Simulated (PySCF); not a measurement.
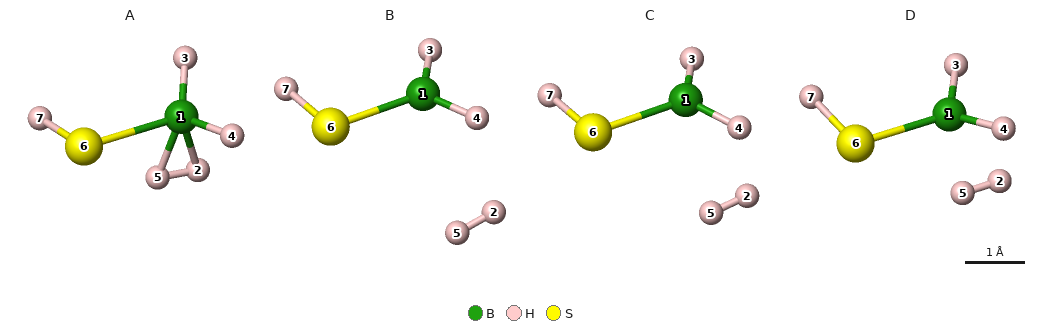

4 geometries from one relaxation of BH$_{5}$S (started from a transition state, displaced along its imaginary mode), in shuffled order. Style: ball-and-stick. Shown face on.

Level of theory: RKS PBE0-D4/def2-TZVP, density fitting in PySCF. 

Put them in the order of the run, from the start to the converged end.

Answer. A, D, C, B. They are steps 0, 3, 6, 16, at +17.2 kcal/mol, +7.94 kcal/mol, +1.82 kcal/mol relative to the last. The largest move after the best rigid fit is that of H5, 1.46 Å. Largest moves by element: H 1.46 Å, B 0.67 Å, S 0.51 Å. Among the contacts that change: H5–S6 1.896 → 3.773 Å, B1–H2 1.352 → 3.199 Å, B1–H5 1.300 → 3.145 Å, B1–S6 1.870 → 1.765 Å. Bonds break, among them: B1–H2 (1.35 → 3.20 Å), B1–H5 (1.30 → 3.14 Å). Bond angles that change, for instance: H4–B1–S6 110.6° → 115.8°, H3–B1–S6 117.8° → 121.4°. Over 16 geometry steps the energy falls by 17.2 kcal/mol. The run took 41 s on 4 threads of AMD EPYC 7B13, with other jobs on the host.
